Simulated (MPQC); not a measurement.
# C3H3 (SMILES C#C[CH2]) at 4 levels

Aim: a comparison of 4 runs (UHF/STO-3G, UHF/def2-SVP, UB3LYP/3-21G, UPBE0/def2-SVP) of C3H3. 

Program for the calculation: MPQC 2.3.1.

## Step 1: The molecule

The species is C3H3 (6 atoms), meant as a doublet with charge 0. SMILES: `C#C[CH2]`. The shape is that of a GFN2-xTB optimisation.

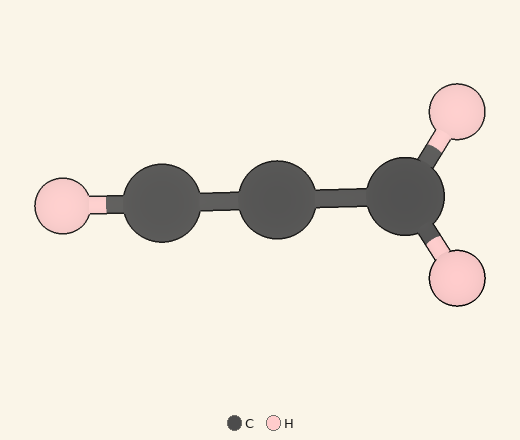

The structure, seen from a chosen angle (carbon dark grey, hydrogen pink).

## Step 2: Energy and gradient at UHF/STO-3G (run 1)

Contents of input.in:

```
% C3H3
molecule<Molecule>: (
  symmetry = c1
  unit = angstrom
  { atoms geometry } = {
    C  [ -1.242790    -0.600410    -0.579260 ]
    C  [ -0.230430    -0.112270    -0.106650 ]
    C  [ 0.892220     0.430790     0.415890 ]
    H  [ -2.112640    -1.020740    -0.985480 ]
    H  [ 1.808900     0.441380    -0.145140 ]
    H  [ 0.884730     0.861250     1.400630 ]
  }
)
basis<GaussianBasisSet>: (
  name = "STO-3G"
  molecule = $:molecule
  basisdir = "."
  puream = yes
)
mpqc: (
  checkpoint = no
  savestate = no
  restart = no
  do_energy = yes
  do_gradient = yes
  optimize = no
  mole<UHF>: (
    molecule = $:molecule
    basis = $:basis
    total_charge = 0
    multiplicity = 2
    memory = 1000000000
    print_evals = yes
    print_npa = yes
    maxiter = 120
    value_accuracy = 1e-08
    guess_wavefunction<UHF>: (
      molecule = $:molecule
      total_charge = 0
      multiplicity = 2
      memory = 1000000000
      value_accuracy = 1e-3
      basis<GaussianBasisSet>: (
        name = "STO-2G"
        molecule = $:molecule
      )
    )
  )
)
```

The basis set STO-3G is read from a file made from the Basis Set Exchange's data (not shown).

Command:

```bash
$ mpqc -o input.out input.in
```

The program printed:

```text
MPQC: Massively Parallel Quantum Chemistry
[...]
      USCF::init: total charge = 0
[...]
      iter     1 energy = -110.2509659917 delta = 3.68027e-01
[...]
  <S^2>      = 1.135307
  total scf energy = -113.8235488172
[...]
Value of the MolecularEnergy: -113.8235488172
  Gradient of the MolecularEnergy:
      1   -0.0153961483
      2   -0.0073942052
      3   -0.0071992851
      4    0.0400673850
      5    0.0193537205
      6    0.0188374699
      7   -0.0282615869
      8   -0.0137126645
      9   -0.0132841025
     10    0.0151040418
     11    0.0072994265
     12    0.0070260881
[...]
      symmetry = c1
[...]
      nbasis = 18
[...]
    nalpha = 11
    nbeta = 10
[...]
```

Wall time 0.26 s (1 thread of Intel Xeon Platinum 8488C (Sapphire Rapids), shared host).

## Step 3: Energy and forces at UHF/def2-SVP (run 2)

Contents of run.in:

```
molecule<Molecule>: (
    symmetry = c1
    unit = angstrom
    { atoms geometry } = {
        C  [ -1.242790      -0.600410      -0.579260 ]
        C  [ -0.230430      -0.112270      -0.106650 ]
        C  [ 0.892220       0.430790       0.415890 ]
        H  [ -2.112640      -1.020740      -0.985480 ]
        H  [ 1.808900       0.441380      -0.145140 ]
        H  [ 0.884730       0.861250       1.400630 ]
    }
)
basis<GaussianBasisSet>: (
    name = "def2-SVP"
    molecule = $:molecule
    basisdir = "."
    puream = yes
)
mpqc: (
    checkpoint = no
    savestate = no
    restart = no
    do_energy = yes
    do_gradient = yes
    optimize = no
    mole<UHF>: (
        molecule = $:molecule
        basis = $:basis
        total_charge = 0
        multiplicity = 2
        memory = 1000000000
        print_evals = yes
        print_npa = yes
        maxiter = 120
        value_accuracy = 1e-08
        guess_wavefunction<UHF>: (
            molecule = $:molecule
            total_charge = 0
            multiplicity = 2
            memory = 1000000000
            value_accuracy = 1e-3
            basis<GaussianBasisSet>: (
                name = "STO-3G"
                molecule = $:molecule
            )
        )
    )
)
```

The basis set def2-SVP is read from a file made from the Basis Set Exchange's data (not shown).

Command:

```bash
$ mpqc run.in > run.out
```

The program printed:

```text
MPQC: Massively Parallel Quantum Chemistry
[...]
      USCF::init: total charge = 0
[...]
      iter     1 energy = -113.6170497469 delta = 3.68838e-01
[...]
  <S^2>      = 0.959849
  total scf energy = -115.1657289800
[...]
Value of the MolecularEnergy: -115.1657289800
  Gradient of the MolecularEnergy:
      1   -0.0020717401
      2   -0.0009546048
      3   -0.0009877615
      4    0.0152043215
      5    0.0073262339
      6    0.0072426102
      7   -0.0193771877
      8   -0.0094103709
      9   -0.0091402277
     10    0.0124857058
     11    0.0060291301
     12    0.0058070630
[...]
      symmetry = c1
[...]
      nbasis = 57
[...]
    nalpha = 11
    nbeta = 10
[...]
```

Wall time 12 s (1 thread of Intel Xeon Platinum 8488C (Sapphire Rapids), shared host); peak memory 0.39 GiB.

## Step 4: Energy and forces at UB3LYP/3-21G (run 3)

Contents of input.in:

```
% C3H3
molecule<Molecule>: (
   symmetry = c1
   unit = bohr
   { atoms geometry } = {
      C  [ -2.34853273    -1.13461046    -1.09464275 ]
      C  [ -0.43544959    -0.21215955    -0.20153929 ]
      C  [ 1.68605144     0.81407512     0.78591820 ]
      H  [ -3.99231100    -1.92891904    -1.86228730 ]
      H  [ 3.41832559     0.83408732    -0.27427485 ]
      H  [ 1.67189739     1.62752662     2.64680710 ]
   }
)
basis<GaussianBasisSet>: (
   name = "3-21G"
   molecule = $:molecule
   basisdir = "."
   puream = yes
)
mpqc: (
   checkpoint = no
   savestate = no
   restart = no
   do_energy = yes
   do_gradient = yes
   optimize = no
   mole<UKS>: (
      molecule = $:molecule
      basis = $:basis
      total_charge = 0
      multiplicity = 2
      memory = 1000000000
      print_evals = yes
      print_npa = yes
      maxiter = 120
      value_accuracy = 1e-08
      functional<StdDenFunctional>: ( name = "B3LYP" )
      integrator<RadialAngularIntegrator>: ( grid = xfine )
      guess_wavefunction<UHF>: (
         molecule = $:molecule
         total_charge = 0
         multiplicity = 2
         memory = 1000000000
         value_accuracy = 1e-3
         basis<GaussianBasisSet>: (
            name = "STO-2G"
            molecule = $:molecule
         )
      )
   )
)
```

The basis set 3-21G is read from a file made from the Basis Set Exchange's data (not shown).

Command:

```bash
$ mpqc input.in > input.out
```

The program printed:

```text
MPQC: Massively Parallel Quantum Chemistry
[...]
      USCF::init: total charge = 0
[...]
      iter     1 energy = -110.2509659428 delta = 3.68027e-01
[...]
  Integrated electron density error = 0.000208214443
  iter     1 energy = -115.1839908968 delta = 1.79983e-01
  Integrated electron density error = 0.000186290578
  iter     2 energy = -115.3505218577 delta = 5.55990e-02
[...]
  Integrated electron density error = -0.000000062742
  iter    25 energy = -115.3661921482 delta = 3.80698e-08
  Integrated electron density error = -0.000000062741
  iter    26 energy = -115.3661921482 delta = 2.03069e-08
  Integrated electron density error = -0.000000062742
  iter    27 energy = -115.3661921482 delta = 1.52515e-08
[...]
  <S^2>      = 0.771255
  total scf energy = -115.3661921482
[...]
  Integrated electron density error = -0.000000063371
  Total Gradient:
[...]
Value of the MolecularEnergy: -115.3661921482
  Gradient of the MolecularEnergy:
      1    0.0030655001
      2    0.0015338009
      3    0.0014116136
      4    0.0011339487
      5    0.0005170501
      6    0.0006832267
      7   -0.0051457949
      8   -0.0025182853
      9   -0.0025019497
     10    0.0091457350
     11    0.0044118737
     12    0.0042491463
[...]
        symmetry = c1
[...]
        nbasis = 33
[...]
      nalpha = 11
      nbeta = 10
[...]
```

It took 26 s on 1 thread of Intel Xeon Platinum 8488C (Sapphire Rapids), shared host.

## Step 5: Energy and gradient at UPBE0/def2-SVP (run 4)

Contents of mol.in:

```
molecule<Molecule>: (
   symmetry = c1
   unit = angstrom
   { atoms geometry } = {
      C  [ -1.242790 -0.600410 -0.579260 ]
      C  [ -0.230430 -0.112270 -0.106650 ]
      C  [ 0.892220 0.430790 0.415890 ]
      H  [ -2.112640 -1.020740 -0.985480 ]
      H  [ 1.808900 0.441380 -0.145140 ]
      H  [ 0.884730 0.861250 1.400630 ]
   }
)
basis<GaussianBasisSet>: (
   name = "def2-SVP"
   molecule = $:molecule
   basisdir = "."
   puream = yes
)
mpqc: (
   checkpoint = no
   savestate = no
   restart = no
   do_energy = yes
   do_gradient = yes
   optimize = no
   mole<UKS>: (
      molecule = $:molecule
      basis = $:basis
      total_charge = 0
      multiplicity = 2
      memory = 1000000000
      print_evals = yes
      print_npa = yes
      maxiter = 120
      value_accuracy = 1e-08
      functional<SumDenFunctional>: (
         a0 = 0.25
         coefs = [ 0.75 1 ]
         funcs: [ <PBEXFunctional>: () <PBECFunctional>: () ]
      )
      integrator<RadialAngularIntegrator>: ( grid = xfine )
      guess_wavefunction<UHF>: (
         molecule = $:molecule
         total_charge = 0
         multiplicity = 2
         memory = 1000000000
         value_accuracy = 1e-3
         basis<GaussianBasisSet>: (
            name = "STO-3G"
            molecule = $:molecule
         )
      )
   )
)
```

The basis set def2-SVP is read from a file made from the Basis Set Exchange's data (not shown).

Command:

```bash
$ mpqc mol.in > mol.out
```

The program printed:

```text
MPQC: Massively Parallel Quantum Chemistry
[...]
      USCF::init: total charge = 0
[...]
      iter     1 energy = -113.6170497469 delta = 3.68838e-01
[...]
  Integrated electron density error = -0.000242621838
  iter     1 energy = -115.6094972848 delta = 1.09455e-01
  Integrated electron density error = -0.000273107185
  iter     2 energy = -115.7467849667 delta = 3.37852e-02
[...]
  Integrated electron density error = 0.000000020613
  iter    33 energy = -115.7677929019 delta = 1.12608e-08
  Integrated electron density error = 0.000000020614
  iter    34 energy = -115.7677929019 delta = 2.65779e-08
  Integrated electron density error = 0.000000020613
  iter    35 energy = -115.7677929019 delta = 1.18153e-08
[...]
  <S^2>      = 0.778288
  total scf energy = -115.7677929019
[...]
  Integrated electron density error = 0.000000019975
  Total Gradient:
[...]
Value of the MolecularEnergy: -115.7677929019
  Gradient of the MolecularEnergy:
      1    0.0036839393
      2    0.0018263629
      3    0.0016952404
      4   -0.0054944882
      5   -0.0026874749
      6   -0.0024175983
      7   -0.0038921060
      8   -0.0018947819
      9   -0.0019117604
     10    0.0182158910
     11    0.0087944925
     12    0.0084847080
[...]
        symmetry = c1
[...]
        nbasis = 57
[...]
      nalpha = 11
      nbeta = 10
[...]
```

Run time: 93 s. Hardware: 1 thread of Intel Xeon Platinum 8488C (Sapphire Rapids), shared host; peak memory 0.43 GiB.

## Step 6: The series

| run | level | starting guess | integration grid | energy (Eh) | ⟨S²⟩ | largest force (eV/Å) | wall time |
| --- | --- | --- | --- | --- | --- | --- | --- |
| 1 | UHF/STO-3G | STO-2G | – | -113.823549 | 1.135 | 2.485 | 0.26 s |
| 2 | UHF/def2-SVP | STO-3G | – | -115.165729 | 0.960 | 1.203 | 12 s |
| 3 | UB3LYP/3-21G | STO-2G | xfine | -115.366192 | 0.771 | 0.566 | 26 s |
| 4 | UPBE0/def2-SVP | STO-3G | xfine | -115.767793 | 0.778 | 1.128 | 93 s |

## Step 7: Outcome

| quantity | value |
| --- | --- |
| run 4: total energy | -115.76779 Eh |
| run 4: ⟨S²⟩ | 0.778 |
| run 4: largest force on an atom | 1.128 eV/Å |

In words: Totals of different functionals can't be ranked against each other. In run 1 the basis is minimal, so the values are rough. Spin contamination of the reference: run 1 ⟨S²⟩ = 1.14, run 2 ⟨S²⟩ = 0.96. All runs together took 2.2 min, the longest 93 s.
